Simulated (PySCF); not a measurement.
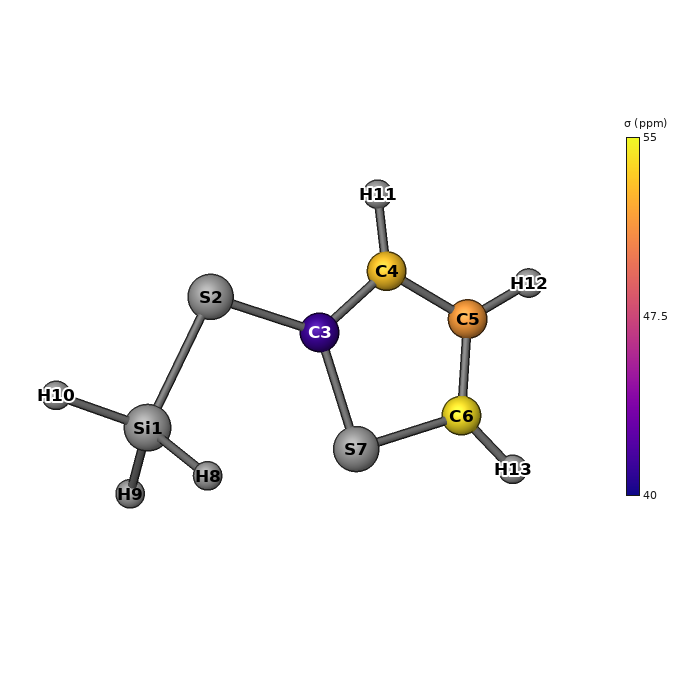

Atoms are coloured by their isotropic NMR shieldings (C only, the others grey). Computed geometry: PBE0-D3(BJ)/def2-SVP optimisation. No frequency run is at hand to confirm it as a minimum. Method: GIAO PBE0/pcSseg-1 NMR shielding, non-relativistic, gas phase (PySCF 2.14.0).

### Which C atom is the most shielded (lowest chemical shift)?

C6 (54.2 ppm).

### Which C atom is the least shielded (highest chemical shift)?

C3 (41.4 ppm).

### How wide is the range of C shifts?

12.8 ppm.

Give the isotropic NMR shieldings of the C atoms atom by atom.

```
atom  σ (ppm)
  C3     41.4
  C4     53.1
  C5     51.6
  C6     54.2
```

The PBE0/pcSseg-1 NMR shielding run behind this (13 atoms in its input) took 20 s (wall time) on one thread (processor not recorded).
